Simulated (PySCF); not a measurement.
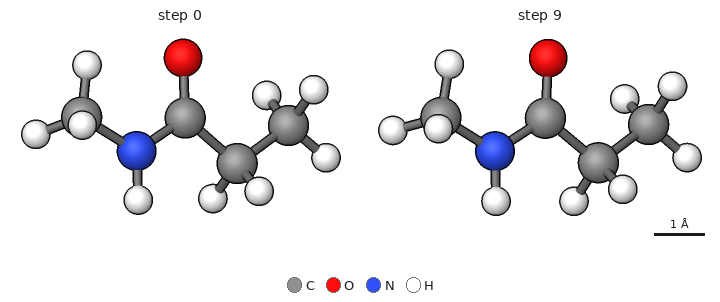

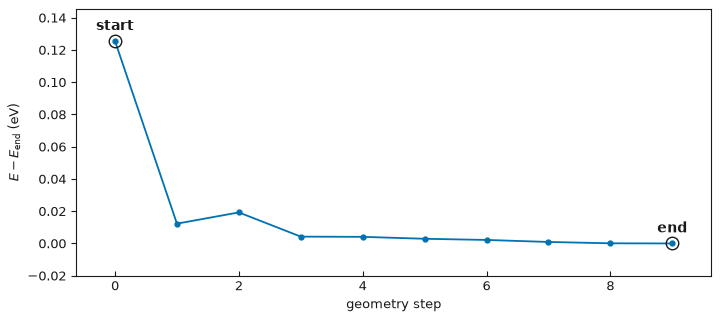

First and last geometry of a relaxation of C₄H₉NO, with the history of the run. The picture is a ball-and-stick view, seen at a tilt.

The start comes from GFN2-xTB. Its atoms were then displaced at random by about 0.01 Å.

Theory: PBE0-D3(BJ)/def2-SVP geometry optimisation, gas phase in PySCF. 

Q: Read the history and describe the run.

A: It converged. The energy falls by 0.126 eV in 9 geometry steps. The O atom moves most after the best rigid fit: 0.14 Å. By element the largest moves are O 0.14 Å, H 0.13 Å, C 0.05 Å, N 0.04 Å. Some distances before and after: C–H 1.072 → 1.103 Å, C–C 1.491 → 1.515 Å, C–H 1.117 → 1.099 Å, H–N 0.993 → 1.011 Å. Bond angles that change, for instance: C–C–O 126.9° → 122.6°, O–C–N 120.0° → 122.8°, H–C–H 108.4° → 105.7°.

The PBE0-D3(BJ)/def2-SVP geometry optimisation behind this (15 atoms in its input) needed 2.5 min on one thread of Intel Xeon at 2.5 GHz, with a peak memory of 0.54 GiB. The host was shared with other jobs, which can slow a run.
